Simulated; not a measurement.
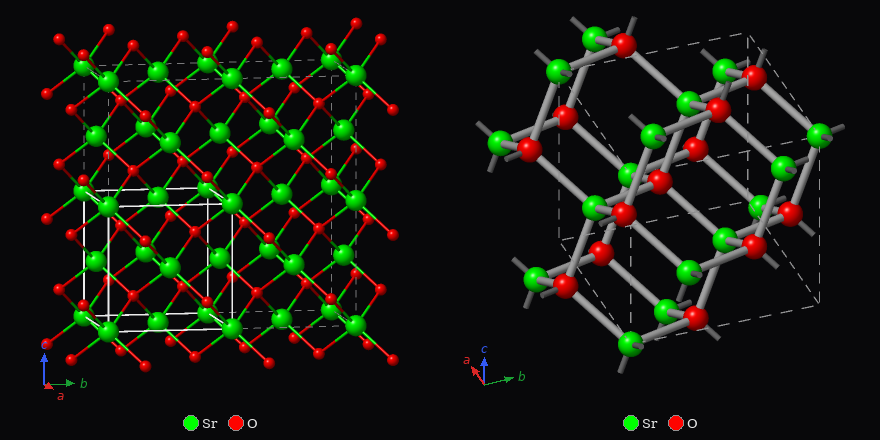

Left: the structure. Right: its underlying net. Nodes are coloured by element. Edges to nodes outside the piece are drawn as stubs.

SrO (space group F-43m, No. 216): the input geometry of an electronic-structure calculation (not necessarily at equilibrium); the starting structure was generated, so it need not be a known form of this composition.

Bonds are taken as O–Sr below 2.7 Å; no other contact counts. Atoms with one bond or none are removed and atoms with two bonds are replaced by edges, until no such atom is left.

The result is a uninodal 4-connected, three-periodic net: Sr and O are 4-connected nodes. It is the dia net, known from diamond, zinc blende and cristobalite. It is a single net, without interpenetration.

| node | links | point symbol | coordination sequence |
| --- | --- | --- | --- |
| Sr and O | 4 | 6^6 | 4 12 24 42 64 |

Cost: the calculation behind this (2 atoms in its input) was stopped at its time limit after 31 min of wall time on one NVIDIA H100 GPU, with 2 threads of AMD EPYC 7R13 (Zen 3). The host was shared, so the time is rough. The program was a development build.
